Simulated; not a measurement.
# Bond angles in amorphous 92HfO₂–8Y₂O₃ (mol %)

Amorphous 92HfO₂–8Y₂O₃ (mol %) at 8.31 g/cm³. 79 atoms were held at 5000 K as a melt, then quenched to 300 K at 50 K/ps, with the pair potential of Pedone and co-workers (2006); then Hf took the place of Zr and Y took the place of Er. After that cell and atoms were relaxed with PBE, which took the density from 7.93 to 8.31 g/cm³.

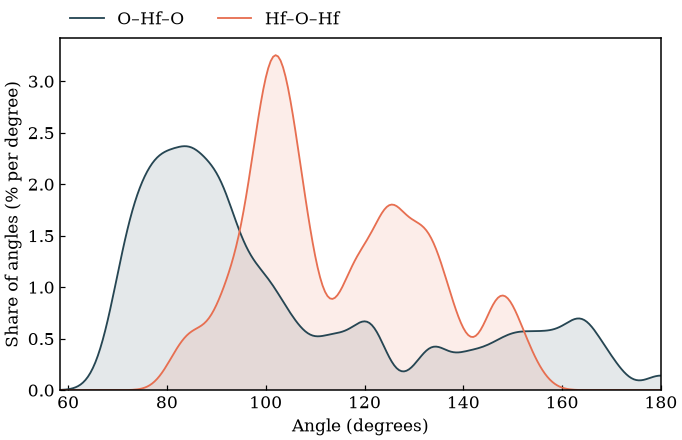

The O–Hf–O angles average 103.5° with a standard deviation of 29.6°; 19 of the 23 Hf atoms have six neighbours, 3 seven and 1 five, counted to 2.8 Å. The Hf–O–Hf angles average 114.7° with a standard deviation of 18.0°. The curves are smoothed by 3°.

Values given without a source come from calculations.

The run (cell relaxation, PBE, Y4Hf23O52, 79 atoms, k-mesh 1×1×1, cutoff 420 eV) took 12 min on 4 threads of Arm Neoverse N1, shared host.
